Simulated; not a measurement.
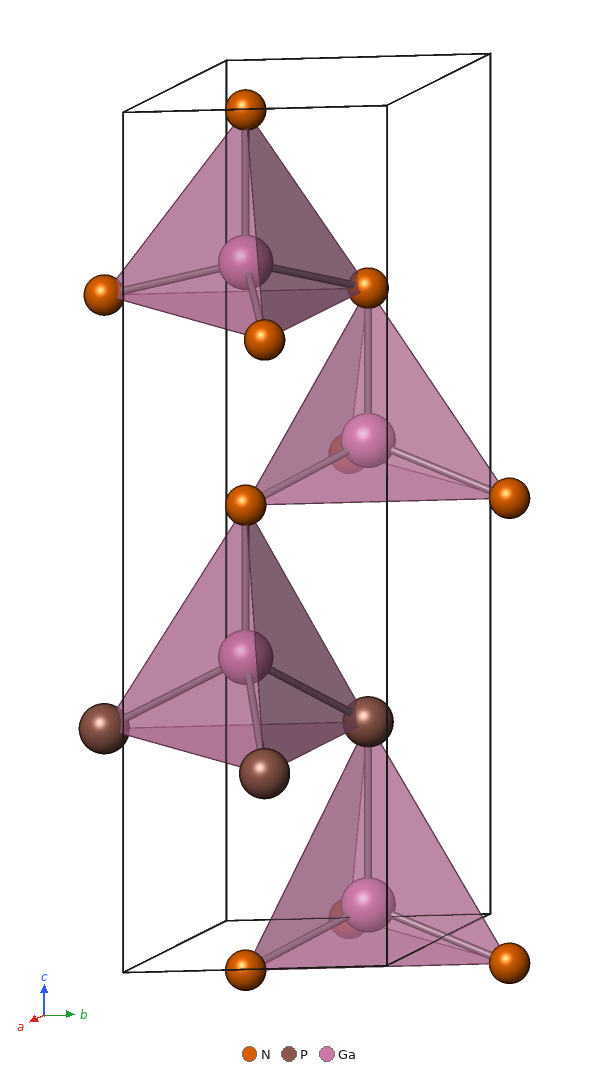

A polyhedral rendering, viewed slightly off an axis. The box is the conventional unit cell; atoms on or close to its faces, edges and corners are drawn wherever they repeat. Some atoms of the next cells are drawn as well.

Ga4PN3, space group P3m1 (No. 156), a = 3.337 Å, b = 3.337 Å, c = 11.049 Å, α = 90.00°, β = 90.00°, γ = 120.00°. The structure was taken from a structure type filled with these elements by a generator (whether the compound takes this form wasn't checked). Earlier steps of the study may have refined or changed the cell and positions. A calculation with the program used it as input.

This one geometry was computed with an electronic-structure code (DFT, plane waves, PAW) at three levels of theory: PBE with spin-orbit coupling, PBE and r2SCAN. It was relaxed beforehand with r2SCAN.

### Which level gives the highest pressure at this volume, and what does that say about its equilibrium volume?

Highest: PBE with spin-orbit coupling (4.8 GPa) and PBE (4.8 GPa), which points to the largest equilibrium volume. Lowest, with the smallest volume: r2SCAN (0.0 GPa). Levels within 0.5 GPa of each other can't be told apart.

### How does the band gap change with the level of theory?

All levels give a metal.

### Collect the results in a table.

| level | cutoff (eV) | k-mesh of the run's cell | gap (eV) | pressure (GPa) |
| --- | --- | --- | --- | --- |
| PBE with spin-orbit coupling | 420 | 12×12×2 | metal | 4.8 |
| PBE | 420 | 12×12×2 | metal | 4.8 |
| r2SCAN | 500 | 12×12×2 | metal | 0.0 |

Gaps are taken on the k-mesh, the band path or extra points of each run.

Run times: 3 timed runs behind this (inputs of 8 atoms) took 16 to 71 s of wall time each, on 4 threads of Intel Xeon at 2.5 GHz (Skylake/Cascade Lake). For example: PBE band structure, 16 s; r2SCAN single point, 23 s. Launch command: `dft run input.yaml --threads 4 --pin off --max-ram 6451MiB --backend cpu --events-out ev --progress --plain --runs-dir out`. The times give a sense of scale, and aren't a controlled comparison. The hosts were shared, so the times are rough. The program was a development build.
